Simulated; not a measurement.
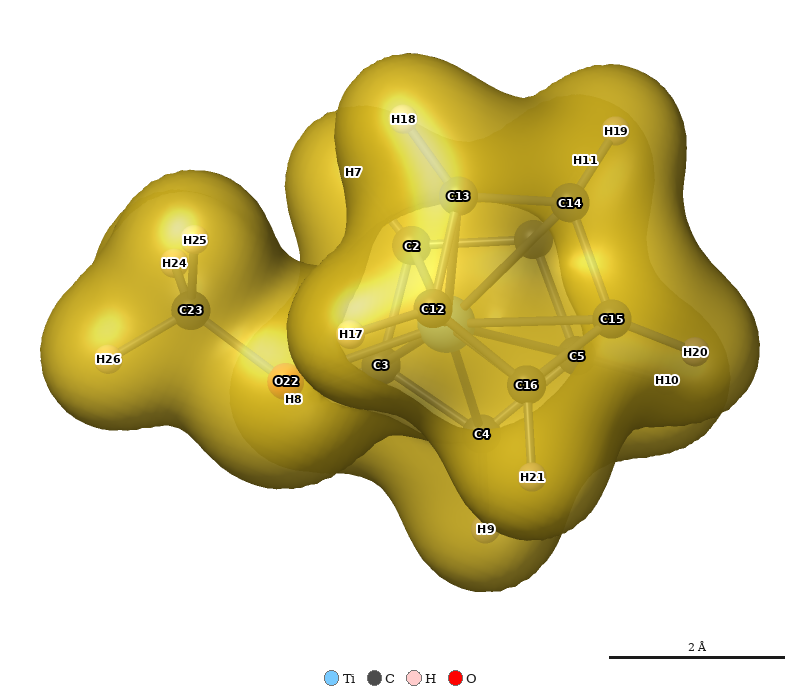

C$_{11}$H$_{13}$OTi (charge −1, triplet). Isosurface of the electron density at 0.1 e/Å³ (yellow), seen from one side.

Geometry: r2SCAN-D4/def2-SVP; the highest occupied orbital lies above zero, a sign that basis and functional describe the outermost electron poorly.

Method: UKS PBE0-D4/def2-TZVP.

The calculation's input:

```
crystal:
  periodic: [false, false, false]
  atoms:
    - {symbol: Ti, position_ang: [-0.172272, -0.137685, -0.021310]}
    - {symbol: C, position_ang: [0.317934, 0.722976, 2.170770]}
    - {symbol: C, position_ang: [0.095386, -0.670030, 2.335465]}
    - {symbol: C, position_ang: [-1.242896, -0.973590, 1.976954]}
    - {symbol: C, position_ang: [-1.865807, 0.250929, 1.577079]}
    - {symbol: C, position_ang: [-0.904103, 1.297007, 1.697975]}
    - {symbol: H, position_ang: [1.249903, 1.254682, 2.369368]}
    - {symbol: H, position_ang: [0.861239, -1.404496, 2.587509]}
    - {symbol: H, position_ang: [-1.706170, -1.961166, 1.993181]}
    - {symbol: H, position_ang: [-2.900210, 0.367595, 1.249224]}
    - {symbol: H, position_ang: [-1.076108, 2.353073, 1.483384]}
    - {symbol: C, position_ang: [0.285681, -0.240869, -2.405898]}
    - {symbol: C, position_ang: [0.469035, 1.101735, -1.981874]}
    - {symbol: C, position_ang: [-0.795766, 1.577101, -1.511980]}
    - {symbol: C, position_ang: [-1.744502, 0.521813, -1.653297]}
    - {symbol: C, position_ang: [-1.070543, -0.609289, -2.213395]}
    - {symbol: H, position_ang: [1.081884, -0.915715, -2.721964]}
    - {symbol: H, position_ang: [1.403238, 1.664856, -2.010743]}
    - {symbol: H, position_ang: [-1.002888, 2.577328, -1.127912]}
    - {symbol: H, position_ang: [-2.802956, 0.574064, -1.392845]}
    - {symbol: H, position_ang: [-1.512787, -1.580503, -2.439971]}
    - {symbol: O, position_ang: [1.289972, -1.479971, -0.081090]}
    - {symbol: C, position_ang: [2.606244, -1.149470, 0.008398]}
    - {symbol: H, position_ang: [2.893236, -0.641928, 0.972784]}
    - {symbol: H, position_ang: [2.965789, -0.451520, -0.799871]}
    - {symbol: H, position_ang: [3.277468, -2.046937, -0.059942]}
basis:
  gaussian: {orbitals: def2-TZVP, fitting: {mean_field: def2-universal-jkfit}, initial_orbitals: start.molden}
total_charge: -1
magnetization: {spin_polarized: true, initial_magnetization: 2}
hamiltonian: {xc: pbe0, dispersion: d4}
scf: {omitted_lower_state_checks: [starts]}
output: {orbitals: {seedname: orbitals}}
```

Launched as:

```sh
dft run in.yaml --threads 2 --pin off --events-out ev --progress --plain --max-ram 32768MiB --backend cuda --devices 0, --max-vram 18GiB
```

Which contacts does the surface bridge?

Answer. At this value the surface is in one piece. It bridges the sampled C–O (1.36 Å), C–C (1.42 Å), Ti–O (1.99 Å) and C–Ti (2.36 Å) contacts, where the density stays above the isovalue. On the grid the lowest density along these lines, outside the cores, is 2.1 e/Å³ (C–O, 1.36 Å), 2 e/Å³ (C–C, 1.42 Å), 0.63 e/Å³ (Ti–O, 1.99 Å) and 0.33 e/Å³ (C–Ti, 2.36 Å).

The PBE0-D4/def2-TZVP single point behind this (26 atoms in its input) took 11 s (wall time) on one NVIDIA H100 GPU, with 2 threads of AMD EPYC 7R13. The host and GPU were shared with other jobs. The program was a development build.
